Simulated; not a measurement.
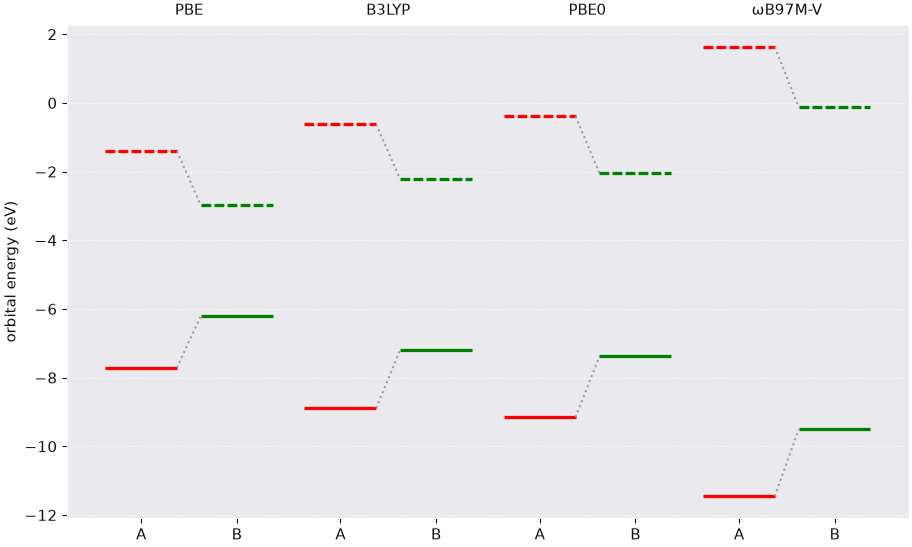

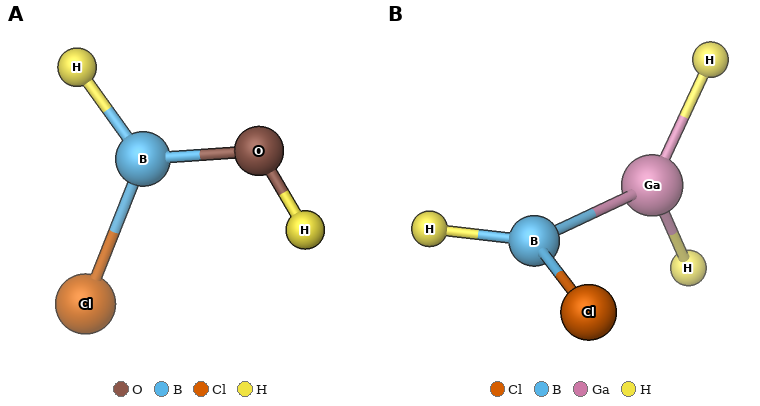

One change: A, BH₂OCl (SMILES OBCl), becomes B, GaBH₃Cl (SMILES Cl[BH][GaH2]). OH on B is replaced by GaH₂. HOMO (solid) and LUMO (dashed) computed in def2-TZVPP at PBE0-D4/def2-TZVP geometries, both minima by their frequencies, gas phase. Empty levels above zero depend strongly on the basis.

### What does the change do to HOMO and LUMO?

PBE: the HOMO rises by 1.51 eV, the LUMO falls by 1.58 eV, and the separation goes from 6.31 to 3.22 eV. B3LYP: the HOMO rises by 1.69 eV, the LUMO falls by 1.59 eV, and the separation goes from 8.26 to 4.97 eV. PBE0: the HOMO rises by 1.77 eV, the LUMO falls by 1.65 eV, and the separation goes from 8.76 to 5.34 eV. ωB97M-V: the HOMO rises by 1.95 eV, the LUMO falls by 1.76 eV, and the separation goes from 13.08 to 9.37 eV.

### Do the functionals agree on the effect?

They agree on the direction for both levels; the HOMO shift lies between 1.51 and 1.95 eV and the LUMO shift between −1.76 and −1.58 eV, while the separations themselves differ by up to 6.8 eV between functionals.
